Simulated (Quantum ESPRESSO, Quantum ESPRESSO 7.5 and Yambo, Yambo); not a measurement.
# Excitons of ZrS2 (1T monolayer): kernels and approximations

Aim: the absorption spectrum of ZrS2 (1T monolayer) with electron-hole interaction, and what each part of the kernel does.

Program: Quantum ESPRESSO 7.5 and Yambo 5.3.0. Level of theory: PBE and many-body steps on it, plane waves. Results are calculated unless marked as measured.

## Step 1: The structure

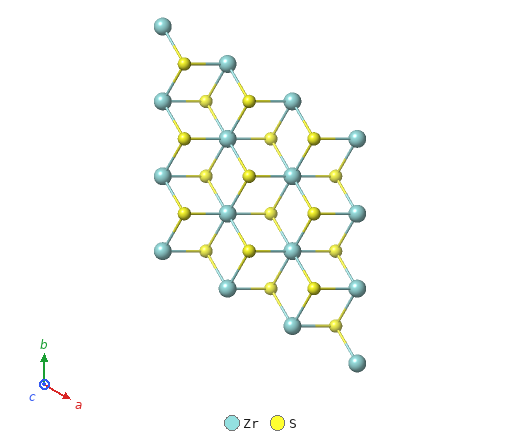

The starting structure, seen from above (zirconium light teal, sulfur yellow). 3×3×1 cells are drawn. Some periodic images of atoms are drawn too.

The cell holds 3 atoms: 1 Zr and 2 S. Its edges and angles: a = 3.686 Å, b = 3.686 Å, c = 16.000 Å, α = 90.0°, β = 90.0°, γ = 120.0°. Vacuum lies along c.

The structure was relaxed with PBE. The runs that relaxed it are not among those shown.

## Step 2: Empty states on the mesh, 6×6×1 mesh, 141 bands

This step: Quantum ESPRESSO 7.5; DFT, PBE, plane waves, norm-conserving pseudopotentials.

The sums over transitions need many empty states on a uniform mesh; this step solves for them.

Input file pw.in:

```
&control
  calculation = 'nscf'
  prefix = 'x'
  outdir = 'o'
  pseudo_dir = 'pseudo'
/
&system
  ibrav = 0
  nat = 3
  ntyp = 2
  ecutwfc = 58.0
  nbnd = 141
  force_symmorphic = .true.
/
&electrons
  conv_thr = 1e-9
  electron_maxstep = 80
  diago_full_acc = .true.
  diago_thr_init = 5e-6
/
ATOMIC_SPECIES
  Zr 91.224 Zr.upf
  S 32.06 S.upf
CELL_PARAMETERS angstrom
  3.6856801499 0.0000000000 0.0000000000
  -1.8428400750 3.1918926401 0.0000000000
  0.0000000000 0.0000000000 16.0000000000
ATOMIC_POSITIONS crystal
  Zr 0.0000000000 0.0000000000 0.5000000000
  S 0.3333333333 0.6666666667 0.5905314995
  S 0.6666666667 0.3333333333 0.4094685005
K_POINTS automatic
  6 6 1 0 0 0
```

Started as:

```bash
OMP_NUM_THREADS=1 mpirun -n 4 pw.x -nk 4 -in pw.in > pw.out
```

The program printed:

```text
Program PWSCF v.7.5 starts

     This program is part of the open-source Quantum ESPRESSO suite
     for quantum simulation of materials; please cite
         "P. Giannozzi et al., J. Phys.:Condens. Matter 21 395502 (2009);
         "P. Giannozzi et al., J. Phys.:Condens. Matter 29 465901 (2017);
         "P. Giannozzi et al., J. Chem. Phys. 152 154105 (2020);
     in publications or presentations arising from this work. More details at

     Atomic positions and unit cell read from directory:
     o/x.save/

     Message from routine setup:
[...]
26.2798  26.8392  27.1243  27.1417  27.4865  27.8701  28.4629  28.6820
     [... 6 further rows ...]
    40.5258  40.6723  40.7853  40.8206  41.8575  42.0673  42.1841  42.3069
    42.6485  42.8202  43.4163  43.5163  43.5616

          k = 0.0000-0.5774 0.0000 (  9422 PWs)   bands (ev):

     [... further k-points ...]

     highest occupied, lowest unoccupied level (ev):    -1.6019   -0.4066

     XML data file, pseudopotentials, collected wavefunctions

=------------------------------------------------------------------------------=
   JOB DONE.
=------------------------------------------------------------------------------=
```

The job ended after 30 s (4 MPI ranks of Arm Neoverse V1, shared host; peak memory 0.71 GiB).

This step gave:

* gap: 1.195 eV
* k of the valence top: 0, 0, 0
* k of the conduction bottom: 0, -0.5, 0
* least direct gap: 1.688 eV
* k points computed: 7
* lowest point of the top converged band, above the valence top: 43.49 eV

On this mesh the gap is 1.195 eV.

The density comes from a self-consistent run that is not shown.

## Step 3: Conversion and set-up

This step: Yambo 5.3.0; conversion and set-up on PBE, plane waves, norm-conserving pseudopotentials.

The states are converted to the many-body program's format and the q mesh is built.

Started as:

```bash
(cd o/x.save; p2y > p2y.log; mv SAVE ../..); yambo > setup.log
```

The program printed:

```text
 Yambo, version 5.3.0

 [02] CORE Variables Setup
 =========================

  [02.01] Unit cells
  ==================

  Cell kind             :  HCP
  Atoms in the cell     :  Zr  S
  number of Zr atoms    :  1
  number of S  atoms    :  2

  List of atomic masses
  Mass of Zr    :  91.22400
  Mass of S     :  32.06000

  List of atomic coordinates    : [cc]
  Zr1       :   0.00000   0.00000  15.11781  order 1
  S1       : -0.41124E-09   4.0212       17.855      order 2
  S2       :   3.48246   2.01060  12.38053  order 3

[...]
BZ  Q-points                                      :   36

 K/Q-points units:
 rlu = crystal or reduced units; cc = cartesian coordinates; iku = interal k-units

 Q [1]          [rlu]:  0.000000  0.000000  0.000000
 Q [2]          [rlu]: -0.11185E-16  0.16667       0.0000
 Q [3]          [rlu]: -0.22369E-16  0.33333       0.0000
 Q [4]          [rlu]:  0.33554E-16 -0.50000       0.0000
 Q [5]          [rlu]:  0.166667  0.166667  0.000000
 Q [6]          [rlu]:  0.166667  0.333333  0.000000
 Q [7]          [rlu]:  0.333333  0.333333  0.000000

  [03.01] X indexes
  =================

   [03.01.01] Sigma indexes
   ========================

 [06] Game Over & Game summary
```

## Step 4: Screening and self-energy, 6×6×1 mesh, 141 bands, screening to 142.9 eV

Now the one-shot GW correction: screening in the RPA, then the self-energy of the levels asked for.

This step: G0W0 on PBE, plane waves, norm-conserving pseudopotentials.

Input file gw1.in:

```
HF_and_locXC
gw0
dyson
ppa
em1d
rim_cut
rim_w
RandQpts= 3000000
RandGvec= 100 RL
CUTGeo= "slab z"
RandGvecW= 9 RL
EXXRLvcs= 58 Ry
VXCRLvcs= 232 Ry
Chimod= "HARTREE"
% BndsRnXp
 1 | 141 |
%
NGsBlkXp= 10.5 Ry
% LongDrXp
 1 | 1 | 0 |
%
% GbndRnge
 1 | 141 |
%
DysSolver= "n"
ExtendOut
PPAPntXp= 27.21138 eV
% QPkrange
 1 | 7 | 7 | 15 |
%
```

Started as:

```bash
OMP_NUM_THREADS=1 mpirun -n 4 yambo -F gw1.in -J gw1 -C gw1 > gw1.log
```

The program printed:

```text
 Yambo, version 5.3.0

 [02] CORE Variables Setup
 =========================

  [... cell, symmetries and grids as in the set-up ...]

  [02.05] Energies & Occupations
  ==============================

  [X] === General ===
  [X] Electronic Temperature                        :  0.000000  0.000000 [eV K]
  [X] Bosonic    Temperature                        :  0.000000  0.000000 [eV K]
  [X] Finite Temperature mode                       : no
  [X] El. density                                   :  0.12750E+24 [cm-3]
[...]
Sc bands terminator                              : no
  Sx RL components                                 :   9583

  QP @ state[ 1 ] K range                          :   1   7
  QP @ state[ 1 ] b range                          :   7  15
  GF energies kind                                 : Perdew, Burke & Ernzerhof(X)+Perdew, Burke & Ernzerhof(C)
  GF WF`s kind                                     : Perdew, Burke & Ernzerhof(X)+Perdew, Burke & Ernzerhof(C)
  Xs energies kind                                 : Perdew, Burke & Ernzerhof(X)+Perdew, Burke & Ernzerhof(C)
  Xs WF`s kind                                     : Perdew, Burke & Ernzerhof(X)+Perdew, Burke & Ernzerhof(C)

 [14] Game Over & Game summary
```

This step gave:

| Item | Value |
| --- | --- |
| G0W0 gap on the mesh | 2.690 eV |
| starting gap on the mesh | 1.195 eV |
| k of the valence top | 0, 0, 0 |
| k of the conduction bottom | 0, -0.5, 0 |
| least direct G0W0 gap on the computed points | 3.382 eV |

The gap on the mesh goes from 1.20 eV to 2.69 eV, a correction of +1.49 eV.

The gap opens by 1.494 eV; the next steps shift the empty bands rigidly by 1.694 eV, the correction at the start's least direct gap.

## Step 5: Excitons

Optical absorption needs the electron-hole interaction, solved here in a basis of vertical transitions on the mesh.

This step: Bethe-Salpeter equation on PBE with a scissors shift, plane waves, norm-conserving pseudopotentials.

Input file bse2.in:

```
optics
bss
bse
em1s
dipoles
rim_cut
rim_w
RandQpts= 3000000
RandGvec= 100 RL
CUTGeo= "slab z"
RandGvecW= 9 RL
Chimod= "HARTREE"
BSKmod= "SEX"
BSEmod= "resonant"
BSSmod= "d"
BSENGexx= 30 Ry
BSENGBlk= 6 Ry
% BSEQptR
 1 | 1 |
%
% BSEBands
 7 | 17 |
%
% BEnRange
 0 | 8 | eV
%
% BDmRange
 0.1 | 0.1 | eV
%
BEnSteps= 161
% BLongDir
 1 | 0 | 0 |
%
% BndsRnXs
 1 | 71 |
%
NGsBlkXs= 6 Ry
% LongDrXs
 1 | 1 | 0 |
%
% KfnQP_E
 1.694 | 1.0 | 1.0 |
%
WRbsWF
```

Started as:

```bash
OMP_NUM_THREADS=1 mpirun -n 4 yambo -F bse2.in -J bse2 -C bse2 > bse2.log
```

The program printed:

```text
 Yambo, version 5.3.0

 [02] CORE Variables Setup
 =========================

  [... cell, symmetries and grids as in the set-up ...]

  [02.05] Energies & Occupations
  ==============================

  [X] === General ===
  [X] Electronic Temperature                        :  0.000000  0.000000 [eV K]
  [X] Bosonic    Temperature                        :  0.000000  0.000000 [eV K]
  [X] Finite Temperature mode                       : no
  [X] El. density                                   :  0.12750E+24 [cm-3]
  [X] Fermi Level                                   : -1.601933 [eV]

  [X] === Gaps and Widths ===
  [X] Conduction Band Min                           :  1.195335 [eV]
  [X] Valence Band Max                              :  0.000000 [eV]
  [X] Filled Bands                                  :  12
  [X] Empty Bands                                   :   13  141
  [X] Direct Gap                                    :  1.687896 [eV]
  [X] Direct Gap localized at k                     :  1
  [X] Indirect Gap                                  :  1.195335 [eV]
  [X] Indirect Gap between kpts                     :   1   4
  [X] Last valence band width                       :  1.513109 [eV]
  [X] 1st conduction band width                     :  1.188326 [eV]

 [03] Transferred momenta grid and indexing
 ==========================================

 [BZ sampling] Q-grid is User defined and/or read from the database

 IBZ Q-points                                      :   7
 BZ  Q-points                                      :   36

 K/Q-points units:
 rlu = crystal or reduced units; cc = cartesian coordinates; iku = interal k-units

 Q [1]          [rlu]:  0.000000  0.000000  0.000000
 Q [2]          [rlu]: -0.11185E-16  0.16667       0.0000
 Q [3]          [rlu]: -0.22369E-16  0.33333       0.0000
 Q [4]          [rlu]:  0.33554E-16 -0.50000       0.0000
 Q [5]          [rlu]:  0.166667  0.166667  0.000000
 Q [6]          [rlu]:  0.166667  0.333333  0.000000
 Q [7]          [rlu]:  0.333333  0.333333  0.000000

  [03.01] X + BSE indexes
  =======================

   [03.01.01] Sigma indexes
   ========================

 [04] Coloumb potential Random Integration (RIM)
 ===============================================

 Performing RIM of v_slab

  [04.01] RIM initialization
  ==========================

  * Diagonal components only detected *

  8 x (sBL volume)        :  0.043395 [a.u.]
  sBZ random points       :  3000000
  Points outside the sBZ  :  24000829
  RL volume               :  0.195280 [a.u.]
  Integrated volume       :  0.195273 [a.u.]

  [04.02] RIM integrals
  =====================

  Gamma point sphere radius             :  0.040765 [a.u.]
  Points outside the sphere             :  2398884
  [Int_sBZ(q=0) 1/q^2]*(Vol_sBZ)^(-1/3) =:  7.554583
                                 should be <:  7.795600

  Summary of Coulomb integrals for non-metallic bands |Q|[au] RIM/Bare

  Q [1] 0.100000E-4 0.969083 * Q [2] 0.173613 1.029337
  Q [5] 0.300706 1.033098 * Q [3] 0.347225 1.028345
  Q [6] 0.459336 1.018893 * Q [4] 0.520838 1.015275
  Q [7] 0.601412 1.011521
  Non-periodic chartesian directions : none
  Optical renormalization            :  30.23562 [au]
  Polarizability dimension           : length

 [05] Coloumb potential CutOffslab
 =================================

 Cut directionsZ
 Slab Cutoff:Z
 Symmetry test passed : yes

 [WARNING] [Xs] User bands 1-71 break level degeneracy

 [06] External/Internal QP corrections
 =====================================

 [QP_apply] Action to be applied: USER defined scissor

  [06.01]  QP corrections report
  ==============================

  [K+QP] === General ===
  [K+QP] Electronic Temperature                     :  0.000000  0.000000 [eV K]
  [K+QP] Bosonic    Temperature                     :  0.000000  0.000000 [eV K]
  [K+QP] Finite Temperature mode                    : no
  [K+QP] El. density                                :  0.12750E+24 [cm-3]
  [K+QP] Fermi Level                                :  0.000000 [eV]

[...]
[WARNING] [r,Vnl^pseudo] included in position and velocity dipoles.

  [WARNING] In case H contains other non local terms, these are neglected

 [08] Static Dielectric Matrix
 =============================

 [WR./bse2//ndb.em1s]------------------------------------------------------------
  Brillouin Zone Q/K grids (IBZ/BZ)                :    7   36    7   36
  RL vectors                                       :  11833 [WF]
  Coulomb cutoff potential                         : slab z
  Electronic Temperature                           :  0.000000 [K]
  Bosonic    Temperature                           :  0.000000 [K]
  Static diel. fun.  energies                      : Perdew, Burke & Ernzerhof(X)+Perdew, Burke & Ernzerhof(C)
  wavefunctions                                    : Perdew, Burke & Ernzerhof(X)+Perdew, Burke & Ernzerhof(C)
  Global Gauge                                     : length
  X matrix size                                    :   329
  X band range                                     :    1   71
  X e/h energy range                               : -1.000000 -1.000000 [eV]
  X Time ordering                                  : T
  X Hxc Kernel                                     : HARTREE
  X Drude frequency                                :  0.000000  0.000000
  X poles                                          :  100.0000 [o/o]
  RL vectors in the sum                            :  11833
  [r,Vnl] included                                 : yes
  Field direction                                  :  0.707107E-5  0.707107E-5   0.00000
  BZ energy Double Grid                            : no
  BZ energy DbGd points                            : 0
  BZ Q point size factor                           : -1.000000
  X Optical Averaged directions                    : none

 [09] Bethe Salpeter Equation driver
 ===================================

 [WARNING] Coulomb cutoff at q=0. Default/Suggested Lkind= bar

  [09.01] Bethe Salpeter Equation @q1
  ===================================

   [09.01.01] Transition pre-analysis @q1
   ======================================

   [09.01.02] Transition Groups build-up @q1
   =========================================

   [BSK] Transition groups (total):  14
   [BSK] Size (resonant):  1080
   [BSK]         (total):  1080
   [BSK] N. of matrices :  1

   [09.01.03] Loading Dipoles @q1
   ==============================

   [09.01.04] Independent Particles properties @q1
   ===============================================

   Optical renormalization       :  30.23562 [a.u.]
   Polarizability dimension      : length

   ==========================================================

   [BSE] Exchange components :   3485
   [BSE] Correlation components :   329  1559

    [09.01.05.01] RIM-W interpolation
    =================================

    [WARNING] RIM-W works only for 2D semiconductors with slab cutoff
    Found compatible q grid: 2D
    q_min[ 1 ]:  0.16667      0.47741E-11   0.0000     [rlu]
     0.166667  0.083333  0.000000 [iku]
    q_min[ 2 ]:  0.11185E-16  0.16667       0.0000     [rlu]
     0.11185E-16  0.16667       0.0000     [iku]
    G-vectors :   9
    G-vectors loaded:   63
    Number of interpolated frequencies:  1

    Evaluating coefficients q = 0

    [09.01.05.02] RIM-W integrals
    =============================

    8 x (sBL volume)        :  0.043395 [a.u.]
    sBZ random points       :  3000000
    Points outside the sBZ  :  24000829
    RL volume               :  0.195280 [a.u.]
    Integrated volume       :  0.195273 [a.u.]

    [09.01.05.03] RIM integrals
    ===========================

    Comparison between head Wc = W - v averages: < Wc > [au] RIM-W/RIM

     < -Wc [Q = 1] > 0.330866E-1 0.418141E-4 * < -Wc [Q = 2] > 0.004772 0.004589
     < -Wc [Q = 3] > 0.860289E-3 0.843236E-3 * < -Wc [Q = 4] > 0.294351E-3 0.291368E-3
     < -Wc [Q = 5] > 0.001251 0.001221 * < -Wc [Q = 6] > 0.413345E-3 0.408570E-3
     < -Wc [Q = 7] > 0.198408E-3 0.197049E-3

    Comparison between head Wc = W - v averages: < Wc > [au] RIM-W/RIM

     < -Wc [G = 1,G`=0] > 0.330866E-1 0.418141E-4 * < -Wc [G = 2,G`=0] >-0.002139 0.000000
     < -Wc [G = 3,G`=0] >-0.002139 0.000000 * < -Wc [G = 4,G`=0] > 0.505890E-4  0.00000
     < -Wc [G = 5,G`=0] > 0.505698E-4  0.00000 * < -Wc [G = 6,G`=0] > 0.115030E-3  0.00000
     < -Wc [G = 7,G`=0] > 0.115064E-3  0.00000 * < -Wc [G = 8,G`=0] >-0.330919E-4  0.00000
     < -Wc [G = 9,G`=0] >-0.330977E-4  0.00000

    [09.01.05.04] Screened interaction header I/O
    =============================================

    [09.01.05.05] Main kernel loop
    ==============================

    [09.01.05.06] Wave-Function Phases
    ==================================

    [BSE] WF phases found       :  72.94372 [o/o]

   [09.01.06] BSE solver(s) @q1
   ============================

   [09.01.07] Diago Solver @q1
   ===========================

 [12] Game Over & Game summary
```

Numbers from this step:

```yaml
transitions_in_the_window: 1080
direct_gap_of_the_transition_levels: 3.382 eV
lowest_state: 2.423 eV
first_strong_exciton_over_a_fiftieth_of_the_strongest_listed: 2.446 eV
binding_of_the_lowest_state_below_the_direct_gap: 0.9594 eV
```

The lowest state lies at 2.423 eV, 0.959 eV under the direct gap.

Lines within 3 meV are set at the lowest of them, and the highest group, which the list may cut short, is left out; lines within 3 meV are set at the lowest of them, and the highest group, which the list may cut short, is left out. Lines of the exciton spectrum (strongest = 100):

| position (eV) | lines merged | strength, relative |
| --- | --- | --- |
| 2.422 | 1 | 0.0 |
| 2.446 | 3 | 59 |
| 2.702 | 2 | 5.5 |
| 2.788 | 3 | 0.1 |
| 2.821 | 1 | 0.0 |
| 2.837 | 2 | 100 |
| 2.892 | 2 | 3.2 |
| 2.917 | 1 | 0.0 |
| 2.922 | 1 | 0.0 |
| 2.929 | 2 | 0.0 |
| 2.963 | 1 | 0.0 |
| 2.995 | 1 | 0.0 |

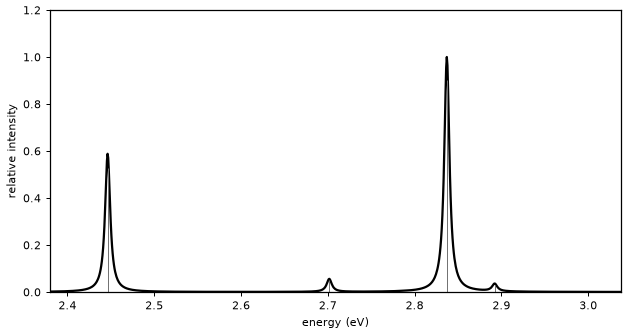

The exciton spectrum, broadened with Lorentzians of width 0.0072 eV; bars mark the lines.

The Im polarisability of the sheet has structure finer than the step of the table below, so its rows give means over 0.25 eV, whole bins alone (the curve runs from 0 to 8 eV). Peaks (eV: height): BSE 2.450: 21.7, 2.850: 38.7, 4.750: 10.9, 5.550: 19.8, 6.650: 12.7; no electron-hole interaction 3.400: 14.4, 4.000: 41.0, 7.150: 12.9, 7.700: 14.7.

Sheet polarisability (bohr); field along x; broadening 0.1 eV; transition window only. Limits: finite bands, cutoff and mesh; no spin-orbit coupling; exciton not shown settled in the k mesh. The Im polarisability of the sheet by photon energy; means over each step:

| photon energy (eV) | BSE | no electron-hole interaction |
| --- | --- | --- |
| 0.25 | 0.146 | 0.0743 |
| 0.50 | 0.176 | 0.0844 |
| 0.75 | 0.219 | 0.0970 |
| 1.00 | 0.281 | 0.113 |
| 1.25 | 0.377 | 0.133 |
| 1.50 | 0.541 | 0.161 |
| 1.75 | 0.868 | 0.198 |
| 2.00 | 1.74 | 0.252 |
| 2.25 | 6.55 | 0.337 |
| 2.50 | 16.6 | 0.481 |
| 2.75 | 25.2 | 0.772 |
| 3.00 | 24.7 | 1.61 |
| 3.25 | 7.00 | 7.07 |
| 3.50 | 3.29 | 9.58 |
| 3.75 | 2.40 | 16.7 |
| 4.00 | 1.44 | 32.0 |
| 4.25 | 2.40 | 9.18 |
| 4.50 | 5.40 | 4.41 |
| 4.75 | 9.77 | 2.99 |
| 5.00 | 6.47 | 1.57 |
| 5.25 | 6.23 | 2.97 |
| 5.50 | 14.6 | 4.54 |
| 5.75 | 12.2 | 7.16 |
| 6.00 | 8.10 | 5.71 |
| 6.25 | 7.40 | 4.82 |
| 6.50 | 7.75 | 9.05 |
| 6.75 | 8.61 | 9.72 |
| 7.00 | 3.67 | 8.35 |
| 7.25 | 3.00 | 9.63 |
| 7.50 | 3.13 | 7.93 |
| 7.75 | 2.03 | 12.1 |

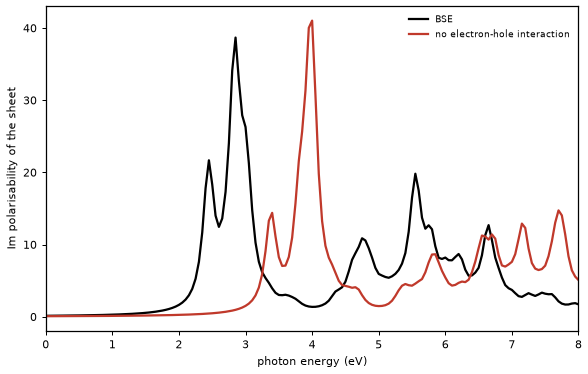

Im polarisability of the sheet against photon energy.

(Continued in part 2 of 4.)

[Paths, hosts, dates, memory and timing lines, banners, echoed tables and standing remarks are left out of the program output.]

[Logs are printed without paths, hosts, clocks, repeated set-up lines and the standing remarks that a program may print on its own settings, such as how far it seeks lower states.]

[Runs of the session that timed out or met a known fault of the program may be left out.]

[Hosts, paths, dates, database ids (printed as entryN), source tags and the programs' standing remarks are cut or masked in the printed files.]
